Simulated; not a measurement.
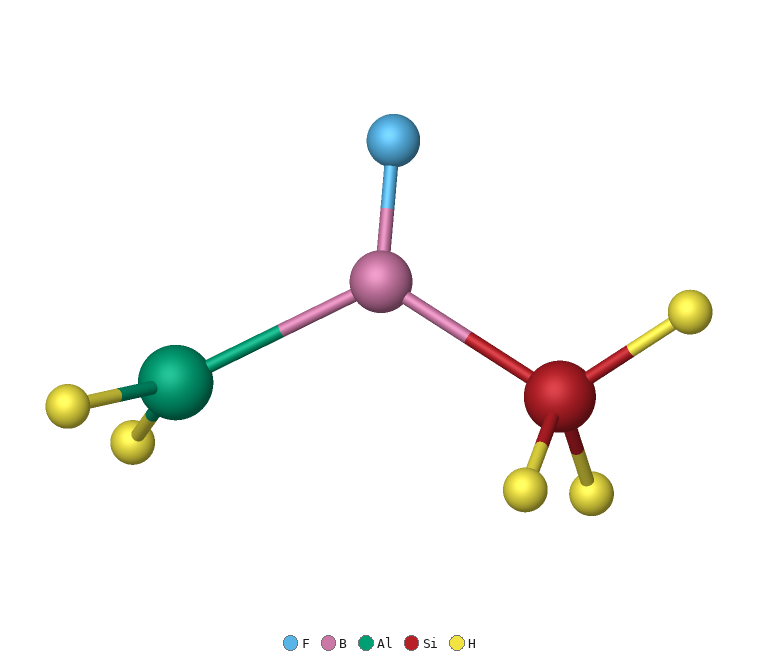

Harmonic vibrations computed with RKS PBE0-D4/def2-TZVP at a stationary point of the same level.

### How many imaginary frequencies does it have?

A minimum: no imaginary frequency, and the lowest mode lies at 29 cm⁻¹.

### How many vibrational modes are there, and where do they lie?

21 modes: 29, 99, 103, 223, 227, 368, 380, 467, 578, 608, 728, 792, 885, 931, 934, 1253, 1896, 1905, 2191, 2195, 2213 cm⁻¹.

The PBE0-D4/def2-TZVP vibrational analysis behind this (9 atoms in its input) needed 2.2 min on 2 threads of Arm Neoverse V1. The host was shared, and the program was a development build.
